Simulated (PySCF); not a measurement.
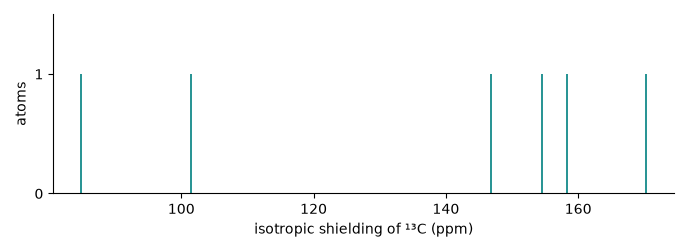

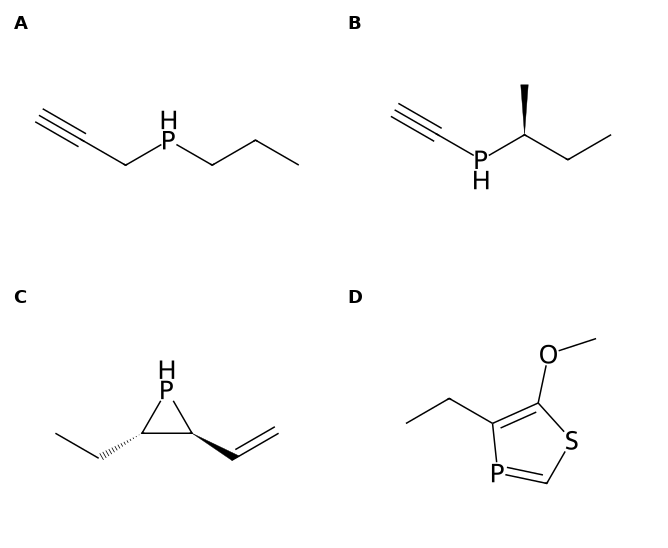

The sticks are computed shieldings of one of the molecules, for one fixed geometry (GFN2-xTB) with near-equal lines merged to their mean. Low shielding means a high chemical shift. Method: GIAO PBE0/pcSseg-1 NMR shielding, non-relativistic, gas phase (PySCF 2.14.0).

Match the spectrum to a structure.

B, `C#CP[C@@H](C)CC`. Its 6 C atoms give lines at 84.9, 101.5, 146.9, 154.5, 158.3, 170.2 ppm.

The geometry is semi-empirical. Around P such bond lengths and angles can be off by a tenth of an ångström or more and by several degrees, and values that hang on the shape move with them.

Timing: 4 timed runs behind this (PBE0/pcSseg-1 NMR shielding; inputs of 18 atoms) took 61 s to 2.5 min of wall time each, on one thread (processor not recorded).
